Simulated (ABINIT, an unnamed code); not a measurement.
# PtSe2 (Fm-3m): zone-centre phonons, part 2 of 2

Which modes does PtSe2 (Fm-3m) have at the zone centre?

ABINIT 10.8.3; DFT LDA, scalar-relativistic, plane waves, JTH PAW pseudopotentials.

So far. Step 2 (Relaxation): The volume changes by +0.2 % from the cell with which this run began. Step 4 (Linear response at Γ): The acoustic modes at Γ come out as far as 1.3 cm⁻¹ from zero, where they should vanish, a small numerical error. The relaxed cell has a = 6.162 Å (conventional setting).

The structure was built from a prototype and need not be the compound's stable phase.

## (5) Modes with the sum rule

anaddb reads the merged derivatives and imposes the acoustic sum rule.

anaddb.abi reads:

```
ddb_filepath "gamma_DDB"
output_file "anaddb.abo"
outdata_prefix "anaddb"
asr 1
chneut 1
enunit 2
eivec 1
nph1l 1
qph1l 0.0 0.0 0.0 1.0
```

mrgddb.in reads:

```
gamma_DDB
merged
1
dfpt_gammao_DDB
```

On the command line:

```
$ mrgddb < mrgddb.in > mrgddb.log
$ OMP_NUM_THREADS=1 anaddb anaddb.abi > anaddb.log
```

anaddb.abo, the main output file:

```text
-outvars_anaddb: echo values of input variables ----------------------

 Miscellaneous information :
      enunit         2
       eivec         1
         asr         1
 First list of wavevector (reduced coord.) :
       nph1l         1
       qph1l
                     0.00000000E+00  0.00000000E+00  0.00000000E+00    1.000E+00

================================================================================

 read the DDB information and perform some checks

  ==== Info on the Cryst% object ====
 Real(R)+Recip(G) space primitive vectors, cartesian coordinates (Bohr,Bohr^-1):
 R(1)=  0.0000000  5.8223471  5.8223471  G(1)= -0.0858760  0.0858760  0.0858760
 R(2)=  5.8223471  0.0000000  5.8223471  G(2)=  0.0858760 -0.0858760  0.0858760
 R(3)=  5.8223471  5.8223471  0.0000000  G(3)=  0.0858760  0.0858760 -0.0858760
 Unit cell volume ucvol=  3.9475194E+02 bohr^3
 Angles (23,13,12)=  6.00000000E+01  6.00000000E+01  6.00000000E+01 degrees
 Time-reversal symmetry is present
 Reduced atomic positions [iatom, xred, symbol]:
    1)    0.0000000  0.0000000  0.0000000  Pt
    2)    0.2500000  0.2500000  0.2500000  Se
    3)    0.7500000  0.7500000  0.7500000  Se

 DDB file with 1 blocks has been read.

================================================================================

 Treat the first list of vectors

  Phonon wavevector (reduced coordinates) :  0.00000  0.00000  0.00000
 Phonon energies in Hartree :
  -2.818552E-05 -2.818552E-05 -2.818552E-05  4.091874E-08  4.095224E-08
   4.105258E-08  4.424305E-04  4.424305E-04  4.424305E-04
 Phonon energies in meV     :
- -7.669672E-01 -7.669672E-01 -7.669672E-01  1.113456E-03  1.114367E-03
-  1.117098E-03  1.203915E+01  1.203915E+01  1.203915E+01
 Phonon frequencies in cm-1    :
- -6.186008E+00 -6.186008E+00 -6.186008E+00  8.980624E-03  8.987977E-03
-  9.010000E-03  9.710228E+01  9.710228E+01  9.710228E+01
 Phonon frequencies in Thz     :
- -1.854518E-01 -1.854518E-01 -1.854518E-01  2.692323E-04  2.694528E-04
-  2.701130E-04  2.911053E+00  2.911053E+00  2.911053E+00
 Phonon energies in Kelvin  :
- -8.900285E+00 -8.900285E+00 -8.900285E+00  1.292111E-02  1.293169E-02
-  1.296338E-02  1.397085E+02  1.397085E+02  1.397085E+02

 Eigendisplacements
 (will be given, for each mode : in cartesian coordinates
   for each atom the real part of the displacement vector,
   then the imaginary part of the displacement vector - absolute values smaller than 1.0d-7 are set to zero)
  Mode number    1   Energy   -2.818552E-05
 Attention : low frequency mode.
   (Could be unstable or acoustic mode)
-  1  0.00000000E+00  0.00000000E+00 -1.11980953E-03
-     0.00000000E+00  0.00000000E+00  0.00000000E+00
-  2  0.00000000E+00  0.00000000E+00  1.38734962E-03
-     0.00000000E+00  0.00000000E+00  0.00000000E+00
-  3  0.00000000E+00  0.00000000E+00  1.38734962E-03
-     0.00000000E+00  0.00000000E+00  0.00000000E+00
  Mode number    2   Energy   -2.818552E-05
 Attention : low frequency mode.
   (Could be unstable or acoustic mode)
-  1  0.00000000E+00 -1.11980953E-03  0.00000000E+00
-     0.00000000E+00  0.00000000E+00  0.00000000E+00
-  2  0.00000000E+00  1.38734962E-03  0.00000000E+00
-     0.00000000E+00  0.00000000E+00  0.00000000E+00
-  3  0.00000000E+00  1.38734962E-03  0.00000000E+00
-     0.00000000E+00  0.00000000E+00  0.00000000E+00
  Mode number    3   Energy   -2.818552E-05
 Attention : low frequency mode.
   (Could be unstable or acoustic mode)
-  1  1.11980953E-03  0.00000000E+00  0.00000000E+00
-     0.00000000E+00  0.00000000E+00  0.00000000E+00
-  2 -1.38734962E-03  0.00000000E+00  0.00000000E+00
-     0.00000000E+00  0.00000000E+00  0.00000000E+00
-  3 -1.38734962E-03  0.00000000E+00  0.00000000E+00
-     0.00000000E+00  0.00000000E+00  0.00000000E+00
  Mode number    4   Energy    4.091874E-08
 Attention : low frequency mode.
   (Could be unstable or acoustic mode)
-  1  0.00000000E+00  0.00000000E+00  1.24824006E-03
-     0.00000000E+00  0.00000000E+00  0.00000000E+00
-  2  0.00000000E+00  0.00000000E+00  1.24460622E-03
-     0.00000000E+00  0.00000000E+00  0.00000000E+00
-  3  0.00000000E+00  0.00000000E+00  1.24460622E-03
-     0.00000000E+00  0.00000000E+00  0.00000000E+00
  Mode number    5   Energy    4.095224E-08
 Attention : low frequency mode.
   (Could be unstable or acoustic mode)
-  1  0.00000000E+00  1.24824006E-03  0.00000000E+00
-     0.00000000E+00  0.00000000E+00  0.00000000E+00
-  2  0.00000000E+00  1.24460622E-03  0.00000000E+00
-     0.00000000E+00  0.00000000E+00  0.00000000E+00
-  3  0.00000000E+00  1.24460622E-03  0.00000000E+00
-     0.00000000E+00  0.00000000E+00  0.00000000E+00
  Mode number    6   Energy    4.105258E-08
 Attention : low frequency mode.
   (Could be unstable or acoustic mode)
-  1  1.24824006E-03  0.00000000E+00  0.00000000E+00
-     0.00000000E+00  0.00000000E+00  0.00000000E+00
-  2  1.24460622E-03  0.00000000E+00  0.00000000E+00
-     0.00000000E+00  0.00000000E+00  0.00000000E+00
-  3  1.24460622E-03  0.00000000E+00  0.00000000E+00
-     0.00000000E+00  0.00000000E+00  0.00000000E+00
  Mode number    7   Energy    4.424305E-04
-  1  0.00000000E+00  0.00000000E+00  0.00000000E+00
-     0.00000000E+00  0.00000000E+00  0.00000000E+00
-  2  0.00000000E+00  0.00000000E+00  1.86380890E-03
-     0.00000000E+00  0.00000000E+00  0.00000000E+00
-  3  0.00000000E+00  0.00000000E+00 -1.86380890E-03
-     0.00000000E+00  0.00000000E+00  0.00000000E+00
  Mode number    8   Energy    4.424305E-04
-  1  0.00000000E+00  0.00000000E+00  0.00000000E+00
-     0.00000000E+00  0.00000000E+00  0.00000000E+00
-  2  0.00000000E+00 -1.86380890E-03  0.00000000E+00
-     0.00000000E+00  0.00000000E+00  0.00000000E+00
-  3  0.00000000E+00  1.86380890E-03  0.00000000E+00
-     0.00000000E+00  0.00000000E+00  0.00000000E+00
  Mode number    9   Energy    4.424305E-04
-  1  0.00000000E+00  0.00000000E+00  0.00000000E+00
-     0.00000000E+00  0.00000000E+00  0.00000000E+00
-  2  1.86380890E-03  0.00000000E+00  0.00000000E+00
-     0.00000000E+00  0.00000000E+00  0.00000000E+00
-  3 -1.86380890E-03  0.00000000E+00  0.00000000E+00
-     0.00000000E+00  0.00000000E+00  0.00000000E+00

 Analysis of degeneracies and characters (maximum tolerance=1.00E-06 a.u.)
 For each vibration mode, or group of modes if degenerate,
 the characters are given for each symmetry operation (see the list in the log file).
 Symmetry characters of vibration mode #   1
       degenerate with vibration modes #   2 to    3
  3.0 -3.0 -1.0  1.0 -1.0  1.0 -1.0  1.0  1.0 -1.0 -1.0  1.0  1.0 -1.0 -1.0  1.0
  0.0 -0.0  0.0 -0.0  0.0 -0.0 -0.0  0.0  1.0 -1.0 -1.0  1.0 -1.0  1.0  1.0 -1.0
  0.0 -0.0  0.0 -0.0 -0.0  0.0  0.0 -0.0  1.0 -1.0  1.0 -1.0 -1.0  1.0 -1.0  1.0
 Symmetry characters of vibration mode #   4
       degenerate with vibration modes #   5 to    6
  3.0 -3.0 -1.0  1.0 -1.0  1.0 -1.0  1.0  1.0 -1.0 -1.0  1.0  1.0 -1.0 -1.0  1.0
  0.0 -0.0 -0.0  0.0 -0.0  0.0  0.0 -0.0  1.0 -1.0 -1.0  1.0 -1.0  1.0  1.0 -1.0
  0.0 -0.0 -0.0  0.0 -0.0  0.0 -0.0  0.0  1.0 -1.0  1.0 -1.0 -1.0  1.0 -1.0  1.0
 Symmetry characters of vibration mode #   7
       degenerate with vibration modes #   8 to    9
  3.0  3.0 -1.0 -1.0 -1.0 -1.0 -1.0 -1.0  1.0  1.0 -1.0 -1.0  1.0  1.0 -1.0 -1.0
 -0.0 -0.0  0.0  0.0 -0.0 -0.0  0.0  0.0  1.0  1.0 -1.0 -1.0 -1.0 -1.0  1.0  1.0
 -0.0 -0.0 -0.0 -0.0  0.0  0.0  0.0  0.0  1.0  1.0  1.0  1.0 -1.0 -1.0 -1.0 -1.0
-
```

Numbers from this step:

| Quantity | Value |
| --- | --- |
| highest optical zone-centre mode (no LO-TO term) | 97.1 cm⁻¹ |
| lowest optical zone-centre mode | -6.19 cm⁻¹ |

No LO-TO term; unit eigenvectors of the mass-weighted matrix, from anaddb's displacements. The modes at Γ (shares of kinetic energy by element, %) (negative means imaginary):

| mode | frequency (cm⁻¹) | symmetry | Pt % | Se % |
| --- | --- | --- | --- | --- |
| 1 | -6.2 | T1u | 45 | 55 |
| 2 | -6.2 | T1u | 45 | 55 |
| 3 | -6.2 | T1u | 45 | 55 |
| 4 | 0.0 | acoustic | 55 | 45 |
| 5 | 0.0 | acoustic | 55 | 45 |
| 6 | 0.0 | acoustic | 55 | 45 |
| 7 | 97.1 | T2g | 0 | 100 |
| 8 | 97.1 | T2g | 0 | 100 |
| 9 | 97.1 | T2g | 0 | 100 |

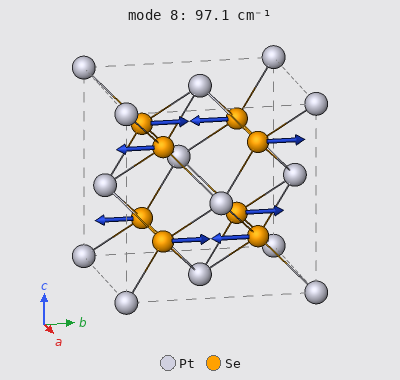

Displacement patterns of mode 8 at Γ; arrows are exaggerated. Some periodic images of atoms are drawn too.

The rule moves no optical mode by more than 0.2 cm⁻¹.

## (6) Sum rules set otherwise (asr 0)

Without the rule the raw error of the acoustic modes shows.

anaddb.abi: that of step 5 with these lines changed.

```diff
@@ -3,4 +3,4 @@
 outdata_prefix "anaddb"
-asr 1
-chneut 1
+asr 0
+chneut 0
 enunit 2
```

mrgddb.in is that of step 5.

anaddb.abo, the main output file:

```text
-outvars_anaddb: echo values of input variables ----------------------

 Miscellaneous information :
      enunit         2
       eivec         1
      chneut         0
 First list of wavevector (reduced coord.) :
       nph1l         1
       qph1l
                     0.00000000E+00  0.00000000E+00  0.00000000E+00    1.000E+00

================================================================================

 read the DDB information and perform some checks

  ==== Info on the Cryst% object ====
 Real(R)+Recip(G) space primitive vectors, cartesian coordinates (Bohr,Bohr^-1):
 R(1)=  0.0000000  5.8223471  5.8223471  G(1)= -0.0858760  0.0858760  0.0858760
 R(2)=  5.8223471  0.0000000  5.8223471  G(2)=  0.0858760 -0.0858760  0.0858760
 R(3)=  5.8223471  5.8223471  0.0000000  G(3)=  0.0858760  0.0858760 -0.0858760
 Unit cell volume ucvol=  3.9475194E+02 bohr^3
 Angles (23,13,12)=  6.00000000E+01  6.00000000E+01  6.00000000E+01 degrees
 Time-reversal symmetry is present
 Reduced atomic positions [iatom, xred, symbol]:
    1)    0.0000000  0.0000000  0.0000000  Pt
    2)    0.2500000  0.2500000  0.2500000  Se
    3)    0.7500000  0.7500000  0.7500000  Se

 DDB file with 1 blocks has been read.

================================================================================

 Treat the first list of vectors

  Phonon wavevector (reduced coordinates) :  0.00000  0.00000  0.00000
 Phonon energies in Hartree :
  -2.887231E-05 -2.887231E-05 -2.887231E-05 -5.811569E-06 -5.811568E-06
  -5.811568E-06  4.423663E-04  4.423663E-04  4.423663E-04
 Phonon energies in meV     :
- -7.856556E-01 -7.856556E-01 -7.856556E-01 -1.581408E-01 -1.581408E-01
- -1.581408E-01  1.203740E+01  1.203740E+01  1.203740E+01
 Phonon frequencies in cm-1    :
- -6.336740E+00 -6.336740E+00 -6.336740E+00 -1.275492E+00 -1.275492E+00
- -1.275492E+00  9.708819E+01  9.708819E+01  9.708819E+01
 Phonon frequencies in Thz     :
- -1.899707E-01 -1.899707E-01 -1.899707E-01 -3.823828E-02 -3.823828E-02
- -3.823828E-02  2.910631E+00  2.910631E+00  2.910631E+00
 Phonon energies in Kelvin  :
- -9.117154E+00 -9.117154E+00 -9.117154E+00 -1.835148E+00 -1.835148E+00
- -1.835148E+00  1.396882E+02  1.396882E+02  1.396882E+02

 Eigendisplacements
 (will be given, for each mode : in cartesian coordinates
   for each atom the real part of the displacement vector,
   then the imaginary part of the displacement vector - absolute values smaller than 1.0d-7 are set to zero)
  Mode number    1   Energy   -2.887231E-05
 Attention : low frequency mode.
   (Could be unstable or acoustic mode)
-  1  0.00000000E+00  0.00000000E+00 -1.08794550E-03
-     0.00000000E+00  0.00000000E+00  0.00000000E+00
-  2  0.00000000E+00  0.00000000E+00  1.41832312E-03
-     0.00000000E+00  0.00000000E+00  0.00000000E+00
-  3  0.00000000E+00  0.00000000E+00  1.41832312E-03
-     0.00000000E+00  0.00000000E+00  0.00000000E+00
  Mode number    2   Energy   -2.887231E-05
 Attention : low frequency mode.
   (Could be unstable or acoustic mode)
-  1  0.00000000E+00  1.08794550E-03  0.00000000E+00
-     0.00000000E+00  0.00000000E+00  0.00000000E+00
-  2  0.00000000E+00 -1.41832312E-03  0.00000000E+00
-     0.00000000E+00  0.00000000E+00  0.00000000E+00
-  3  0.00000000E+00 -1.41832312E-03  0.00000000E+00
-     0.00000000E+00  0.00000000E+00  0.00000000E+00
  Mode number    3   Energy   -2.887231E-05
 Attention : low frequency mode.
   (Could be unstable or acoustic mode)
-  1  1.08794550E-03  0.00000000E+00  0.00000000E+00
-     0.00000000E+00  0.00000000E+00  0.00000000E+00
-  2 -1.41832312E-03  0.00000000E+00  0.00000000E+00
-     0.00000000E+00  0.00000000E+00  0.00000000E+00
-  3 -1.41832312E-03  0.00000000E+00  0.00000000E+00
-     0.00000000E+00  0.00000000E+00  0.00000000E+00
  Mode number    4   Energy   -5.811569E-06
 Attention : low frequency mode.
   (Could be unstable or acoustic mode)
-  1  0.00000000E+00  0.00000000E+00 -1.27610784E-03
-     0.00000000E+00  0.00000000E+00  0.00000000E+00
-  2  0.00000000E+00  0.00000000E+00 -1.20919112E-03
-     0.00000000E+00  0.00000000E+00  0.00000000E+00
-  3  0.00000000E+00  0.00000000E+00 -1.20919112E-03
-     0.00000000E+00  0.00000000E+00  0.00000000E+00
  Mode number    5   Energy   -5.811568E-06
 Attention : low frequency mode.
   (Could be unstable or acoustic mode)
-  1  0.00000000E+00  1.27610784E-03  0.00000000E+00
-     0.00000000E+00  0.00000000E+00  0.00000000E+00
-  2  0.00000000E+00  1.20919112E-03  0.00000000E+00
-     0.00000000E+00  0.00000000E+00  0.00000000E+00
-  3  0.00000000E+00  1.20919112E-03  0.00000000E+00
-     0.00000000E+00  0.00000000E+00  0.00000000E+00
  Mode number    6   Energy   -5.811568E-06
 Attention : low frequency mode.
   (Could be unstable or acoustic mode)
-  1  1.27610784E-03  0.00000000E+00  0.00000000E+00
-     0.00000000E+00  0.00000000E+00  0.00000000E+00
-  2  1.20919112E-03  0.00000000E+00  0.00000000E+00
-     0.00000000E+00  0.00000000E+00  0.00000000E+00
-  3  1.20919112E-03  0.00000000E+00  0.00000000E+00
-     0.00000000E+00  0.00000000E+00  0.00000000E+00
  Mode number    7   Energy    4.423663E-04
-  1  0.00000000E+00  0.00000000E+00  0.00000000E+00
-     0.00000000E+00  0.00000000E+00  0.00000000E+00
-  2  0.00000000E+00  0.00000000E+00  1.86380890E-03
-     0.00000000E+00  0.00000000E+00  0.00000000E+00
-  3  0.00000000E+00  0.00000000E+00 -1.86380890E-03
-     0.00000000E+00  0.00000000E+00  0.00000000E+00
  Mode number    8   Energy    4.423663E-04
-  1  0.00000000E+00  0.00000000E+00  0.00000000E+00
-     0.00000000E+00  0.00000000E+00  0.00000000E+00
-  2  0.00000000E+00  1.86380890E-03  0.00000000E+00
-     0.00000000E+00  0.00000000E+00  0.00000000E+00
-  3  0.00000000E+00 -1.86380890E-03  0.00000000E+00
-     0.00000000E+00  0.00000000E+00  0.00000000E+00
  Mode number    9   Energy    4.423663E-04
-  1  0.00000000E+00  0.00000000E+00  0.00000000E+00
-     0.00000000E+00  0.00000000E+00  0.00000000E+00
-  2  1.86380890E-03  0.00000000E+00  0.00000000E+00
-     0.00000000E+00  0.00000000E+00  0.00000000E+00
-  3 -1.86380890E-03  0.00000000E+00  0.00000000E+00
-     0.00000000E+00  0.00000000E+00  0.00000000E+00

 Analysis of degeneracies and characters (maximum tolerance=1.00E-06 a.u.)
 For each vibration mode, or group of modes if degenerate,
 the characters are given for each symmetry operation (see the list in the log file).
 Symmetry characters of vibration mode #   1
       degenerate with vibration modes #   2 to    3
  3.0 -3.0 -1.0  1.0 -1.0  1.0 -1.0  1.0  1.0 -1.0 -1.0  1.0  1.0 -1.0 -1.0  1.0
  0.0 -0.0 -0.0  0.0  0.0 -0.0 -0.0  0.0  1.0 -1.0 -1.0  1.0 -1.0  1.0  1.0 -1.0
  0.0 -0.0  0.0 -0.0 -0.0  0.0 -0.0  0.0  1.0 -1.0  1.0 -1.0 -1.0  1.0 -1.0  1.0
 Symmetry characters of vibration mode #   4
       degenerate with vibration modes #   5 to    6
  3.0 -3.0 -1.0  1.0 -1.0  1.0 -1.0  1.0  1.0 -1.0 -1.0  1.0  1.0 -1.0 -1.0  1.0
 -0.0  0.0 -0.0  0.0  0.0 -0.0  0.0 -0.0  1.0 -1.0 -1.0  1.0 -1.0  1.0  1.0 -1.0
  0.0 -0.0 -0.0  0.0  0.0 -0.0 -0.0  0.0  1.0 -1.0  1.0 -1.0 -1.0  1.0 -1.0  1.0
 Symmetry characters of vibration mode #   7
       degenerate with vibration modes #   8 to    9
  3.0  3.0 -1.0 -1.0 -1.0 -1.0 -1.0 -1.0  1.0  1.0 -1.0 -1.0  1.0  1.0 -1.0 -1.0
  0.0  0.0  0.0  0.0 -0.0 -0.0 -0.0 -0.0  1.0  1.0 -1.0 -1.0 -1.0 -1.0  1.0  1.0
  0.0  0.0 -0.0 -0.0 -0.0 -0.0  0.0  0.0  1.0  1.0  1.0  1.0 -1.0 -1.0 -1.0 -1.0
-
```

Read from the output:

* highest optical zone-centre mode (no LO-TO term): 97.09 cm⁻¹
* lowest optical zone-centre mode: -6.34 cm⁻¹

Zone-centre frequencies as printed; negative means imaginary. Modes:

| mode | frequency (cm⁻¹) |
| --- | --- |
| 1 | -6.34 |
| 2 | -6.34 |
| 3 | -6.34 |
| 4 | -1.28 |
| 5 | -1.28 |
| 6 | -1.28 |
| 7 | 97.09 |
| 8 | 97.09 |
| 9 | 97.09 |

## (7) What came out

```yaml
space_group_after_relaxation: Fm-3m
volume_per_atom: 19.5 Å³
highest_optical_zone_centre_mode_no_lo_to_term: 97.1 cm⁻¹
lowest_optical_zone_centre_mode: -6.19 cm⁻¹
imaginary_optical_modes_at_the_zone_centre_no_q_mesh_in_this_session: slight, 6.2i cm⁻¹ at most
```

**Reading.** At the LDA level the optical modes of PtSe2 (Fm-3m) at the zone centre run from 6i to 97 cm⁻¹. The lowest optical mode, -6.2 cm⁻¹, is so soft that its value and sign are not settled by this run. These are harmonic frequencies at zero temperature: anharmonic shifts and linewidths and thermal expansion are left out. Spin-orbit coupling is left out, which can matter for the heavy elements here. In a metal the frequencies hang on the k mesh and the smearing, most of all near Kohn anomalies. The structure is a hypothetical one, built on a prototype.

[Host names and launcher messages were left out of these logs when they were recorded.]

[Logs are printed without paths, hosts, clocks, repeated set-up lines and the standing remarks that a program may print on its own settings, such as how far it seeks lower states.]

[Hosts, paths, dates, database ids (printed as entryN), source tags and the programs' standing remarks are cut or masked in the printed files.]
